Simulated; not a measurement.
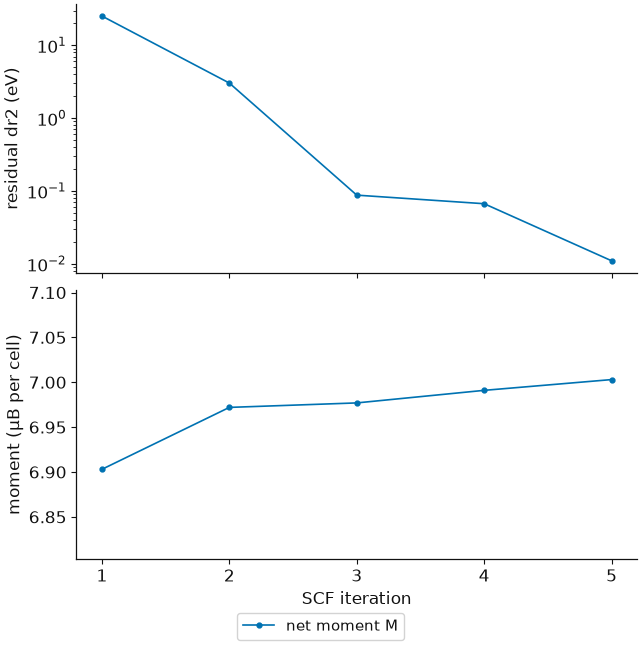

The plot shows the SCF iterations of a calculation: density residual dr2, magnetic moments. dr2 is the charge part; the magnetisation has a residual of its own.

CmPPt (3 atoms in the cell), run with an electronic-structure code.

```
crystal:
  lattice:
    - [4.123915313208, 0.0, 0.0]
    - [-2.061957656604, 3.571415424293, 0.0]
    - [0.0, 0.0, 3.8865490303]
  atoms:
    - { symbol: P, position: [0.6666666666667, 0.3333333333333, 0.5] }
    - { symbol: Pt, position: [0.3333333333333, 0.6666666666667, 0.5] }
    - { symbol: Cm, position: [0.0, 0.0, 0.0], spin: 7.0 }
  symmetry: { detect: false }
basis:
  ecutwfc: 420
  ecutrho_ratio: 4
kpoints:
  mp_grid: { grid: [10, 10, 8] }
hamiltonian:
  xc: pbesol
scf:
  occupations: { method: gaussian, width: 0.05 }
output:
  forces: true
  stress: true
  write_density: true
  write_potential: true
  elf: true
  volumetric_format: npy
magnetization:
  spin_polarized: true
```

Launched with:
```bash
dft run input.yaml --threads 4 --pin off --max-ram 4096MiB --backend cpu --events-out ev --progress --plain --runs-dir out
```

**How did this run end?**

It did not finish: the time limit cut it off after 5 iterations. The residual is still falling at the last step (down to 0.011).

**How do the moments develop?**

The net moment goes from 6.9 to 7.0 μB per cell, though in an unconverged run this needn't be final.

Run time: the run behind this (3 atoms in its input) was stopped at its time limit after 33 s of wall time on 4 threads of Arm Neoverse N1, with a peak memory of 1.3 GiB. The host was shared, and the program was a development build.
